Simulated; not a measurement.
# Molecular dynamics of C2H7ClGa (part 1 of 5)

The run: molecular dynamics of C2H7ClGa, multiplicity 2. Method and program: UKS PBE/def2-SVP.

It belongs to a series of runs on one base structure; here: dynamics from the highest image of the converged band. Figures and captions count atoms from 1; the log counts them from 0 in places.

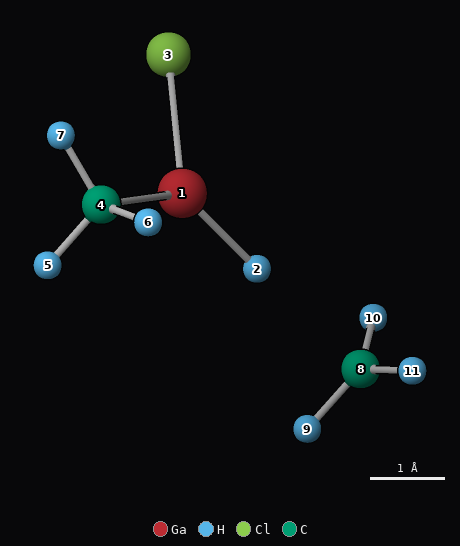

The starting structure (ball-and-stick view, seen at a tilt; atoms are numbered from 1 in the order of the input). Sticks mark near contacts. Bond lengths as drawn: Cl–Ga 2.19 Å, C–Ga 1.97 Å, C–H 1.10 to 1.11 Å and Ga–H 1.60 Å.

**Summary**

```tsv
quantity	value
outcome	finished
mean temperature over the second half	171 K
trajectory	200 steps, 100 fs
ensemble	nve
temperature in the input	300.0 K
time step	0.5 fs
potential energy (last step)	−67059.4210 eV
mean-field energy (last step)	−67059.4210 eV
⟨S²⟩ (last step)	0.754
largest force (length of the vector) (last step)	1.571 eV/Å
hardware	4 threads of Intel Xeon @ 2.80GHz (Skylake/Cascade Lake), 24 GiB of memory available, shared host
wall time	5.4 min (CPU time 20 min)
peak memory	0.23 GiB
```

**Notes**

So short a trajectory is not equilibrated.

**Input file**
```yaml
crystal:
  periodic: [false, false, false]
  atoms:
    - { symbol: Ga, position_ang: [-0.180816, 0.001668, -0.023524] }
    - { symbol: H, position_ang: [-0.08204, 0.002457, 1.569558] }
    - { symbol: Cl, position_ang: [1.76912, -0.008019, -1.020469] }
    - { symbol: C, position_ang: [-1.746341, 0.002782, -1.223589] }
    - { symbol: H, position_ang: [-2.335746, -0.924295, -1.067638] }
    - { symbol: H, position_ang: [-2.405902, 0.862588, -0.986965] }
    - { symbol: H, position_ang: [-1.432084, 0.060105, -2.28274] }
    - { symbol: C, position_ang: [0.126159, 0.000654, 3.754337] }
    - { symbol: H, position_ang: [-0.455341, -0.919294, 3.903789] }
    - { symbol: H, position_ang: [1.221717, -0.054455, 3.698845] }
    - { symbol: H, position_ang: [-0.360125, 0.975706, 3.894195] }
magnetization:
  spin_polarized: true
  initial_magnetization: 1
basis:
  gaussian: { orbitals: def2-SVP }
hamiltonian:
  xc: pbe
md:
  timestep: 0.5
  n_steps: 200
  ensemble: nve
  temperature: 300.0
  initial_velocities: maxwell_boltzmann
  seed: 2717
```

Run as:
```bash
dft run input.yaml --threads 4 --pin off --max-ram 5120MiB --backend cpu --events-out ev --progress --plain --runs-dir out
```

**What the program printed**
```
Engine: dft, x86_64-unknown-linux-gnu
Functional definition: PBE
  parameter kappa = 0.804
  parameter beta = 0.06672455060314922
  exchange = pbe_x(kappa = kappa, mu = beta*pi^2/3)
  correlation = pbe_c(beta = beta)
1272 factors; their error is unknown
mean field evaluation 1: about -67044.2908 eV, gradient 5.5e1 eV
mean field evaluation 2: about -67007.1269 eV, gradient 8.8e1 eV
mean field evaluation 4: about -67059.0663 eV, gradient 1.0e1 eV
mean field evaluation 8: about -67059.6108 eV, gradient 1.4e-1 eV
mean field evaluation 16: about -67059.5581 eV, gradient 4.4e-4 eV
mean field -67059.55808809 eV, -2464.3933051362 hartree, gradient 1.4e-5 eV, S^2 0.753635; 0 other end points of the search recorded, 0 dependent functions left out
the calculation of the forces begins
reference -67059.55813114 eV, -2464.3933067184 hartree; 34, 33 occupied and 79, 80 virtual orbitals, 1272 factors
md step     0: t =     0.00 fs  T =   300.0 K  F+E_penalty+E_count = -67059.55808809 eV  E_kin = 0.349002 eV  conserved = -67059.20908609 eV  (32 SCF iters)
these checks for a lower state are left out or cut short: starts, cluster_reference, orbital_swaps, neighbouring_geometries, increment
1272 factors; their error is unknown
mean field -67059.54970580 eV, -2464.3929970927 hartree, gradient 1.1e-5 eV, S^2 0.753736; 0 other end points of the search recorded, 0 dependent functions left out
the calculation of the forces begins
reference -67059.54974886 eV, -2464.3929986754 hartree; 34, 33 occupied and 79, 80 virtual orbitals, 1272 factors
md step     1: t =     0.50 fs  T =   293.0 K  F+E_penalty+E_count = -67059.54970580 eV  E_kin = 0.340862 eV  conserved = -67059.20884428 eV  (32 SCF iters)
[... from here on the SCF iterations and repeated set-up lines of each step are left out, up to the last step ...]
md step     2: t =     1.00 fs  T =   274.3 K  F+E_penalty+E_count = -67059.52749315 eV  E_kin = 0.319075 eV  conserved = -67059.20841840 eV  (32 SCF iters)
md step     3: t =     1.50 fs  T =   249.2 K  F+E_penalty+E_count = -67059.49787597 eV  E_kin = 0.289930 eV  conserved = -67059.20794630 eV  (32 SCF iters)
md step     4: t =     2.00 fs  T =   224.0 K  F+E_penalty+E_count = -67059.46815292 eV  E_kin = 0.260609 eV  conserved = -67059.20754391 eV  (32 SCF iters)
md step     5: t =     2.50 fs  T =   204.0 K  F+E_penalty+E_count = -67059.44464512 eV  E_kin = 0.237359 eV  conserved = -67059.20728568 eV  (32 SCF iters)
md step     6: t =     3.00 fs  T =   192.7 K  F+E_penalty+E_count = -67059.43144367 eV  E_kin = 0.224234 eV  conserved = -67059.20721014 eV  (32 SCF iters)
md step     7: t =     3.50 fs  T =   191.2 K  F+E_penalty+E_count = -67059.42975314 eV  E_kin = 0.222431 eV  conserved = -67059.20732252 eV  (31 SCF iters)
md step     8: t =     4.00 fs  T =   197.9 K  F+E_penalty+E_count = -67059.43779487 eV  E_kin = 0.230197 eV  conserved = -67059.20759747 eV  (32 SCF iters)
md step     9: t =     4.50 fs  T =   209.1 K  F+E_penalty+E_count = -67059.45123128 eV  E_kin = 0.243252 eV  conserved = -67059.20797903 eV  (32 SCF iters)
md step    10: t =     5.00 fs  T =   219.8 K  F+E_penalty+E_count = -67059.46410528 eV  E_kin = 0.255727 eV  conserved = -67059.20837851 eV  (32 SCF iters)
md step    11: t =     5.50 fs  T =   224.9 K  F+E_penalty+E_count = -67059.47029996 eV  E_kin = 0.261623 eV  conserved = -67059.20867714 eV  (33 SCF iters)
md step    12: t =     6.00 fs  T =   220.6 K  F+E_penalty+E_count = -67059.46543117 eV  E_kin = 0.256684 eV  conserved = -67059.20874736 eV  (33 SCF iters)
md step    13: t =     6.50 fs  T =   206.5 K  F+E_penalty+E_count = -67059.44879302 eV  E_kin = 0.240288 eV  conserved = -67059.20850530 eV  (33 SCF iters)
md step    14: t =     7.00 fs  T =   186.1 K  F+E_penalty+E_count = -67059.42452495 eV  E_kin = 0.216539 eV  conserved = -67059.20798593 eV  (33 SCF iters)
md step    15: t =     7.50 fs  T =   166.4 K  F+E_penalty+E_count = -67059.40091198 eV  E_kin = 0.193527 eV  conserved = -67059.20738484 eV  (33 SCF iters)
md step    16: t =     8.00 fs  T =   155.0 K  F+E_penalty+E_count = -67059.38730131 eV  E_kin = 0.180308 eV  conserved = -67059.20699329 eV  (32 SCF iters)
md step    17: t =     8.50 fs  T =   157.0 K  F+E_penalty+E_count = -67059.38969774 eV  E_kin = 0.182673 eV  conserved = -67059.20702516 eV  (32 SCF iters)
md step    18: t =     9.00 fs  T =   172.0 K  F+E_penalty+E_count = -67059.40758752 eV  E_kin = 0.200122 eV  conserved = -67059.20746576 eV  (32 SCF iters)
md step    19: t =     9.50 fs  T =   194.3 K  F+E_penalty+E_count = -67059.43415367 eV  E_kin = 0.226067 eV  conserved = -67059.20808714 eV  (33 SCF iters)
md step    20: t =    10.00 fs  T =   215.8 K  F+E_penalty+E_count = -67059.45966912 eV  E_kin = 0.251058 eV  conserved = -67059.20861102 eV  (32 SCF iters)
md step    21: t =    10.50 fs  T =   229.4 K  F+E_penalty+E_count = -67059.47573145 eV  E_kin = 0.266867 eV  conserved = -67059.20886420 eV  (32 SCF iters)
md step    22: t =    11.00 fs  T =   231.4 K  F+E_penalty+E_count = -67059.47802669 eV  E_kin = 0.269205 eV  conserved = -67059.20882122 eV  (32 SCF iters)
md step    23: t =    11.50 fs  T =   222.0 K  F+E_penalty+E_count = -67059.46687616 eV  E_kin = 0.258318 eV  conserved = -67059.20855851 eV  (32 SCF iters)
md step    24: t =    12.00 fs  T =   204.6 K  F+E_penalty+E_count = -67059.44616707 eV  E_kin = 0.237981 eV  conserved = -67059.20818606 eV  (33 SCF iters)
md step    25: t =    12.50 fs  T =   183.8 K  F+E_penalty+E_count = -67059.42164599 eV  E_kin = 0.213835 eV  conserved = -67059.20781089 eV  (33 SCF iters)
md step    26: t =    13.00 fs  T =   164.8 K  F+E_penalty+E_count = -67059.39922954 eV  E_kin = 0.191716 eV  conserved = -67059.20751365 eV  (32 SCF iters)
md step    27: t =    13.50 fs  T =   151.6 K  F+E_penalty+E_count = -67059.38365770 eV  E_kin = 0.176308 eV  conserved = -67059.20735016 eV  (32 SCF iters)
md step    28: t =    14.00 fs  T =   146.3 K  F+E_penalty+E_count = -67059.37756351 eV  E_kin = 0.170215 eV  conserved = -67059.20734891 eV  (32 SCF iters)
md step    29: t =    14.50 fs  T =   149.1 K  F+E_penalty+E_count = -67059.38099763 eV  E_kin = 0.173488 eV  conserved = -67059.20751006 eV  (32 SCF iters)
md step    30: t =    15.00 fs  T =   157.8 K  F+E_penalty+E_count = -67059.39143570 eV  E_kin = 0.183633 eV  conserved = -67059.20780314 eV  (33 SCF iters)
md step    31: t =    15.50 fs  T =   168.6 K  F+E_penalty+E_count = -67059.40430714 eV  E_kin = 0.196145 eV  conserved = -67059.20816240 eV  (33 SCF iters)
md step    32: t =    16.00 fs  T =   176.7 K  F+E_penalty+E_count = -67059.41408620 eV  E_kin = 0.205598 eV  conserved = -67059.20848772 eV  (32 SCF iters)
md step    33: t =    16.50 fs  T =   178.2 K  F+E_penalty+E_count = -67059.41590809 eV  E_kin = 0.207251 eV  conserved = -67059.20865741 eV  (32 SCF iters)
md step    34: t =    17.00 fs  T =   171.0 K  F+E_penalty+E_count = -67059.40745738 eV  E_kin = 0.198889 eV  conserved = -67059.20856819 eV  (33 SCF iters)
md step    35: t =    17.50 fs  T =   156.7 K  F+E_penalty+E_count = -67059.39047983 eV  E_kin = 0.182278 eV  conserved = -67059.20820176 eV  (33 SCF iters)
md step    36: t =    18.00 fs  T =   140.3 K  F+E_penalty+E_count = -67059.37092669 eV  E_kin = 0.163247 eV  conserved = -67059.20768017 eV  (32 SCF iters)
md step    37: t =    18.50 fs  T =   128.7 K  F+E_penalty+E_count = -67059.35698069 eV  E_kin = 0.149738 eV  conserved = -67059.20724296 eV  (33 SCF iters)
md step    38: t =    19.00 fs  T =   127.5 K  F+E_penalty+E_count = -67059.35539878 eV  E_kin = 0.148281 eV  conserved = -67059.20711788 eV  (32 SCF iters)
md step    39: t =    19.50 fs  T =   138.2 K  F+E_penalty+E_count = -67059.36811026 eV  E_kin = 0.160743 eV  conserved = -67059.20736696 eV  (33 SCF iters)
md step    40: t =    20.00 fs  T =   157.7 K  F+E_penalty+E_count = -67059.39128340 eV  E_kin = 0.183434 eV  conserved = -67059.20784935 eV  (33 SCF iters)
md step    41: t =    20.50 fs  T =   179.7 K  F+E_penalty+E_count = -67059.41739998 eV  E_kin = 0.209068 eV  conserved = -67059.20833237 eV  (33 SCF iters)
md step    42: t =    21.00 fs  T =   197.8 K  F+E_penalty+E_count = -67059.43875261 eV  E_kin = 0.230113 eV  conserved = -67059.20863937 eV  (33 SCF iters)
md step    43: t =    21.50 fs  T =   207.6 K  F+E_penalty+E_count = -67059.45021542 eV  E_kin = 0.241503 eV  conserved = -67059.20871277 eV  (32 SCF iters)
md step    44: t =    22.00 fs  T =   207.7 K  F+E_penalty+E_count = -67059.45026646 eV  E_kin = 0.241678 eV  conserved = -67059.20858826 eV  (33 SCF iters)
md step    45: t =    22.50 fs  T =   199.6 K  F+E_penalty+E_count = -67059.44055521 eV  E_kin = 0.232214 eV  conserved = -67059.20834074 eV  (33 SCF iters)
md step    46: t =    23.00 fs  T =   186.3 K  F+E_penalty+E_count = -67059.42479401 eV  E_kin = 0.216750 eV  conserved = -67059.20804419 eV  (33 SCF iters)
md step    47: t =    23.50 fs  T =   171.7 K  F+E_penalty+E_count = -67059.40755703 eV  E_kin = 0.199791 eV  conserved = -67059.20776636 eV  (33 SCF iters)
md step    48: t =    24.00 fs  T =   159.6 K  F+E_penalty+E_count = -67059.39318499 eV  E_kin = 0.185622 eV  conserved = -67059.20756255 eV  (33 SCF iters)
md step    49: t =    24.50 fs  T =   152.5 K  F+E_penalty+E_count = -67059.38486932 eV  E_kin = 0.177394 eV  conserved = -67059.20747543 eV  (33 SCF iters)
md step    50: t =    25.00 fs  T =   151.7 K  F+E_penalty+E_count = -67059.38396434 eV  E_kin = 0.176437 eV  conserved = -67059.20752752 eV  (33 SCF iters)
md step    51: t =    25.50 fs  T =   156.4 K  F+E_penalty+E_count = -67059.38964166 eV  E_kin = 0.181929 eV  conserved = -67059.20771255 eV  (33 SCF iters)
md step    52: t =    26.00 fs  T =   164.2 K  F+E_penalty+E_count = -67059.39901045 eV  E_kin = 0.191020 eV  conserved = -67059.20799057 eV  (33 SCF iters)
md step    53: t =    26.50 fs  T =   171.5 K  F+E_penalty+E_count = -67059.40778563 eV  E_kin = 0.199499 eV  conserved = -67059.20828629 eV  (33 SCF iters)
md step    54: t =    27.00 fs  T =   174.5 K  F+E_penalty+E_count = -67059.41150130 eV  E_kin = 0.203002 eV  conserved = -67059.20849920 eV  (33 SCF iters)
md step    55: t =    27.50 fs  T =   170.7 K  F+E_penalty+E_count = -67059.40708206 eV  E_kin = 0.198550 eV  conserved = -67059.20853230 eV  (33 SCF iters)
md step    56: t =    28.00 fs  T =   159.8 K  F+E_penalty+E_count = -67059.39429620 eV  E_kin = 0.185954 eV  conserved = -67059.20834187 eV  (33 SCF iters)
md step    57: t =    28.50 fs  T =   144.7 K  F+E_penalty+E_count = -67059.37634165 eV  E_kin = 0.168357 eV  conserved = -67059.20798428 eV  (33 SCF iters)
md step    58: t =    29.00 fs  T =   130.1 K  F+E_penalty+E_count = -67059.35890698 eV  E_kin = 0.151293 eV  conserved = -67059.20761373 eV  (33 SCF iters)
md step    59: t =    29.50 fs  T =   120.7 K  F+E_penalty+E_count = -67059.34779731 eV  E_kin = 0.140392 eV  conserved = -67059.20740576 eV  (33 SCF iters)
md step    60: t =    30.00 fs  T =   119.4 K  F+E_penalty+E_count = -67059.34629608 eV  E_kin = 0.138850 eV  conserved = -67059.20744573 eV  (33 SCF iters)
md step    61: t =    30.50 fs  T =   125.7 K  F+E_penalty+E_count = -67059.35386814 eV  E_kin = 0.146187 eV  conserved = -67059.20768156 eV  (34 SCF iters)
md step    62: t =    31.00 fs  T =   136.6 K  F+E_penalty+E_count = -67059.36689638 eV  E_kin = 0.158916 eV  conserved = -67059.20798056 eV  (33 SCF iters)
md step    63: t =    31.50 fs  T =   148.2 K  F+E_penalty+E_count = -67059.38065828 eV  E_kin = 0.172433 eV  conserved = -67059.20822577 eV  (33 SCF iters)
md step    64: t =    32.00 fs  T =   157.1 K  F+E_penalty+E_count = -67059.39113720 eV  E_kin = 0.182772 eV  conserved = -67059.20836560 eV  (32 SCF iters)
md step    65: t =    32.50 fs  T =   161.2 K  F+E_penalty+E_count = -67059.39589840 eV  E_kin = 0.187495 eV  conserved = -67059.20840293 eV  (33 SCF iters)
md step    66: t =    33.00 fs  T =   159.7 K  F+E_penalty+E_count = -67059.39417193 eV  E_kin = 0.185821 eV  conserved = -67059.20835138 eV  (33 SCF iters)
md step    67: t =    33.50 fs  T =   153.4 K  F+E_penalty+E_count = -67059.38666538 eV  E_kin = 0.178442 eV  conserved = -67059.20822386 eV  (33 SCF iters)
md step    68: t =    34.00 fs  T =   143.8 K  F+E_penalty+E_count = -67059.37533515 eV  E_kin = 0.167295 eV  conserved = -67059.20804061 eV  (33 SCF iters)
md step    69: t =    34.50 fs  T =   133.4 K  F+E_penalty+E_count = -67059.36303493 eV  E_kin = 0.155196 eV  conserved = -67059.20783844 eV  (33 SCF iters)
md step    70: t =    35.00 fs  T =   124.8 K  F+E_penalty+E_count = -67059.35291195 eV  E_kin = 0.145243 eV  conserved = -67059.20766908 eV  (33 SCF iters)
md step    71: t =    35.50 fs  T =   120.4 K  F+E_penalty+E_count = -67059.34759457 eV  E_kin = 0.140011 eV  conserved = -67059.20758363 eV  (33 SCF iters)
md step    72: t =    36.00 fs  T =   121.0 K  F+E_penalty+E_count = -67059.34840768 eV  E_kin = 0.140796 eV  conserved = -67059.20761191 eV  (33 SCF iters)
md step    73: t =    36.50 fs  T =   126.5 K  F+E_penalty+E_count = -67059.35491440 eV  E_kin = 0.147163 eV  conserved = -67059.20775152 eV  (33 SCF iters)
md step    74: t =    37.00 fs  T =   135.0 K  F+E_penalty+E_count = -67059.36498508 eV  E_kin = 0.157025 eV  conserved = -67059.20796052 eV  (33 SCF iters)
md step    75: t =    37.50 fs  T =   143.8 K  F+E_penalty+E_count = -67059.37546041 eV  E_kin = 0.167292 eV  conserved = -67059.20816813 eV  (32 SCF iters)
md step    76: t =    38.00 fs  T =   150.4 K  F+E_penalty+E_count = -67059.38325670 eV  E_kin = 0.174961 eV  conserved = -67059.20829599 eV  (32 SCF iters)
md step    77: t =    38.50 fs  T =   153.2 K  F+E_penalty+E_count = -67059.38655297 eV  E_kin = 0.178259 eV  conserved = -67059.20829410 eV  (33 SCF iters)
md step    78: t =    39.00 fs  T =   152.4 K  F+E_penalty+E_count = -67059.38551511 eV  E_kin = 0.177340 eV  conserved = -67059.20817477 eV  (33 SCF iters)
md step    79: t =    39.50 fs  T =   149.6 K  F+E_penalty+E_count = -67059.38207898 eV  E_kin = 0.174066 eV  conserved = -67059.20801306 eV  (32 SCF iters)
md step    80: t =    40.00 fs  T =   146.9 K  F+E_penalty+E_count = -67059.37880110 eV  E_kin = 0.170899 eV  conserved = -67059.20790240 eV  (33 SCF iters)
md step    81: t =    40.50 fs  T =   145.8 K  F+E_penalty+E_count = -67059.37746310 eV  E_kin = 0.169576 eV  conserved = -67059.20788708 eV  (33 SCF iters)
md step    82: t =    41.00 fs  T =   146.5 K  F+E_penalty+E_count = -67059.37839543 eV  E_kin = 0.170458 eV  conserved = -67059.20793759 eV  (34 SCF iters)
md step    83: t =    41.50 fs  T =   148.6 K  F+E_penalty+E_count = -67059.38088621 eV  E_kin = 0.172897 eV  conserved = -67059.20798946 eV  (32 SCF iters)
md step    84: t =    42.00 fs  T =   151.4 K  F+E_penalty+E_count = -67059.38409466 eV  E_kin = 0.176083 eV  conserved = -67059.20801127 eV  (33 SCF iters)
md step    85: t =    42.50 fs  T =   154.3 K  F+E_penalty+E_count = -67059.38753375 eV  E_kin = 0.179510 eV  conserved = -67059.20802353 eV  (33 SCF iters)
md step    86: t =    43.00 fs  T =   157.1 K  F+E_penalty+E_count = -67059.39082458 eV  E_kin = 0.182762 eV  conserved = -67059.20806208 eV  (32 SCF iters)
md step    87: t =    43.50 fs  T =   159.1 K  F+E_penalty+E_count = -67059.39323766 eV  E_kin = 0.185113 eV  conserved = -67059.20812497 eV  (33 SCF iters)
md step    88: t =    44.00 fs  T =   159.5 K  F+E_penalty+E_count = -67059.39371978 eV  E_kin = 0.185548 eV  conserved = -67059.20817168 eV  (33 SCF iters)
md step    89: t =    44.50 fs  T =   157.6 K  F+E_penalty+E_count = -67059.39150040 eV  E_kin = 0.183347 eV  conserved = -67059.20815328 eV  (33 SCF iters)
md step    90: t =    45.00 fs  T =   153.6 K  F+E_penalty+E_count = -67059.38680067 eV  E_kin = 0.178745 eV  conserved = -67059.20805534 eV  (33 SCF iters)
md step    91: t =    45.50 fs  T =   148.8 K  F+E_penalty+E_count = -67059.38104847 eV  E_kin = 0.173139 eV  conserved = -67059.20790919 eV  (33 SCF iters)
md step    92: t =    46.00 fs  T =   145.0 K  F+E_penalty+E_count = -67059.37642050 eV  E_kin = 0.168649 eV  conserved = -67059.20777170 eV  (33 SCF iters)
md step    93: t =    46.50 fs  T =   143.8 K  F+E_penalty+E_count = -67059.37499155 eV  E_kin = 0.167298 eV  conserved = -67059.20769362 eV  (32 SCF iters)
md step    94: t =    47.00 fs  T =   146.4 K  F+E_penalty+E_count = -67059.37795725 eV  E_kin = 0.170259 eV  conserved = -67059.20769783 eV  (33 SCF iters)
md step    95: t =    47.50 fs  T =   152.6 K  F+E_penalty+E_count = -67059.38527518 eV  E_kin = 0.177502 eV  conserved = -67059.20777351 eV  (32 SCF iters)
md step    96: t =    48.00 fs  T =   161.5 K  F+E_penalty+E_count = -67059.39581425 eV  E_kin = 0.187928 eV  conserved = -67059.20788635 eV  (33 SCF iters)
md step    97: t =    48.50 fs  T =   171.8 K  F+E_penalty+E_count = -67059.40786237 eV  E_kin = 0.199864 eV  conserved = -67059.20799791 eV  (33 SCF iters)
md step    98: t =    49.00 fs  T =   181.9 K  F+E_penalty+E_count = -67059.41970515 eV  E_kin = 0.211621 eV  conserved = -67059.20808422 eV  (33 SCF iters)
md step    99: t =    49.50 fs  T =   190.7 K  F+E_penalty+E_count = -67059.42999099 eV  E_kin = 0.221845 eV  conserved = -67059.20814589 eV  (33 SCF iters)
md step   100: t =    50.00 fs  T =   197.3 K  F+E_penalty+E_count = -67059.43774655 eV  E_kin = 0.229549 eV  conserved = -67059.20819742 eV  (33 SCF iters)
md step   101: t =    50.50 fs  T =   201.1 K  F+E_penalty+E_count = -67059.44218959 eV  E_kin = 0.233946 eV  conserved = -67059.20824314 eV  (32 SCF iters)
md step   102: t =    51.00 fs  T =   201.5 K  F+E_penalty+E_count = -67059.44269056 eV  E_kin = 0.234431 eV  conserved = -67059.20825961 eV  (32 SCF iters)
md step   103: t =    51.50 fs  T =   198.5 K  F+E_penalty+E_count = -67059.43912943 eV  E_kin = 0.230923 eV  conserved = -67059.20820599 eV  (33 SCF iters)
md step   104: t =    52.00 fs  T =   192.9 K  F+E_penalty+E_count = -67059.43245674 eV  E_kin = 0.224390 eV  conserved = -67059.20806678 eV  (32 SCF iters)
md step   105: t =    52.50 fs  T =   186.5 K  F+E_penalty+E_count = -67059.42485361 eV  E_kin = 0.216962 eV  conserved = -67059.20789151 eV  (32 SCF iters)
md step   106: t =    53.00 fs  T =   181.6 K  F+E_penalty+E_count = -67059.41898753 eV  E_kin = 0.211213 eV  conserved = -67059.20777409 eV  (31 SCF iters)
md step   107: t =    53.50 fs  T =   179.5 K  F+E_penalty+E_count = -67059.41660866 eV  E_kin = 0.208816 eV  conserved = -67059.20779303 eV  (32 SCF iters)
```
